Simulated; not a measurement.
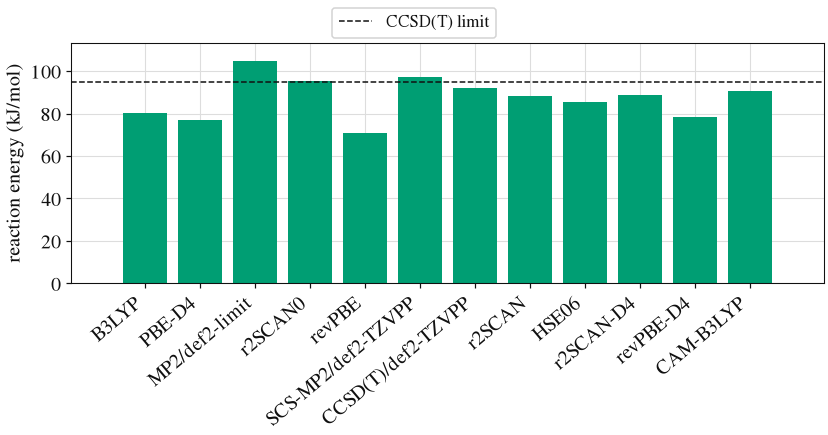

Electronic reaction energy of SiICl₂F (F[Si](Cl)(Cl)I) + C₂H₈O₂Si (COC[SiH2]O) → Si₂H₃OCl₂F (O[SiH2][Si](F)(Cl)Cl) + C₂H₅IO (COCI) (SMILES in brackets) at several levels (functionals in def2-TZVPP unless a basis is named), isolated molecules at PBE0-D4 triple-zeta geometries, minima by their frequencies, no zero-point or thermal terms. The line is frozen-core CCSD(T) at the basis limit (MP2 extrapolated from triple and quadruple zeta, plus CCSD(T) less MP2 in a smaller set). No dispersion term is added to B3LYP, r2SCAN0, revPBE, r2SCAN, HSE06 and CAM-B3LYP. The distance of SCS-MP2/def2-TZVPP and CCSD(T)/def2-TZVPP to the limit includes basis error. Core potentials past Kr.

What do zero-point energy and temperature add?

Zero-point change −0.7 kJ/mol; at 298.15 K and 1 bar the CCSD(T) limit plus thermal terms gives an enthalpy of reaction of 95.5 and a free energy of 91.9 kJ/mol (harmonic PBE0-D4 modes, ideal gas).

Give the values.

```tsv
level	kJ/mol	less CCSD(T) limit
B3LYP	80.5	−14.5
PBE-D4	77.0	−18.0
MP2/def2-limit	104.7	9.8
r2SCAN0	95.3	0.4
revPBE	70.9	−24.1
SCS-MP2/def2-TZVPP	97.2	2.3
CCSD(T)/def2-TZVPP	91.9	−3.0
r2SCAN	88.4	−6.6
HSE06	85.6	−9.4
r2SCAN-D4	88.7	−6.3
revPBE-D4	78.4	−16.5
CAM-B3LYP	90.6	−4.4
CCSD(T) limit	95.0	0.0
```

Known limits of this run: outer-core shells are correlated without core-valence functions, which makes the correlated values less sure; spin-orbit coupling is left out, and with I it can shift these values; one conformer of each flexible molecule.
